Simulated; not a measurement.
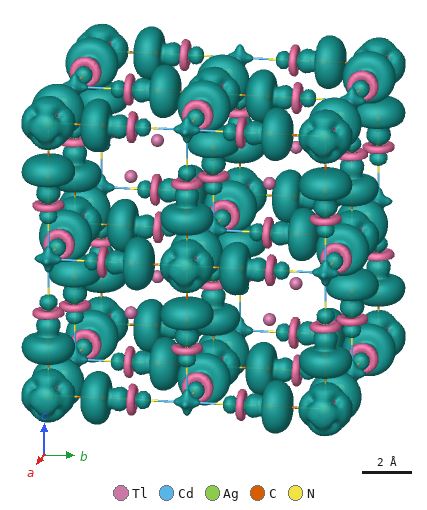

Figure. Tl2CdAgC6N6. Isosurfaces of the spin density at +0.005 (teal) and −0.005 e/Å³ (pink), seen slightly off an axis. Sticks mark near contacts.

Space group Fm-3m; a structure generated by program, which may or may not match a known phase; spin-polarised.

Computed with DFT PBE, scalar-relativistic, plane waves, PAW.

In a PAW calculation such maps are meaningful between the atoms, not at the nuclei.

Tl2CdAgC6N6, 64 atoms, a = 11.64 Å, b = 11.64 Å, c = 11.64 Å, α = 90.00°, β = 90.00°, γ = 90.00°.

### Which atoms carry the moments, and with what signs?

The largest spin moments sit on Ag: +0.4 μB (×4) in one cell of 64 atoms: parallel main moments, as they must be, since the calculation's own cell holds one magnetic site. The cell of the calculation (16 atoms) carries 1.0 μB of net spin moment.

The PBE cell relaxation behind this (16 atoms in its input) took 69 s on one thread of AMD EPYC 9R45 (Zen 5), with a peak memory of 1.3 GiB. The host was shared, so the time is rough. The program was a development build.
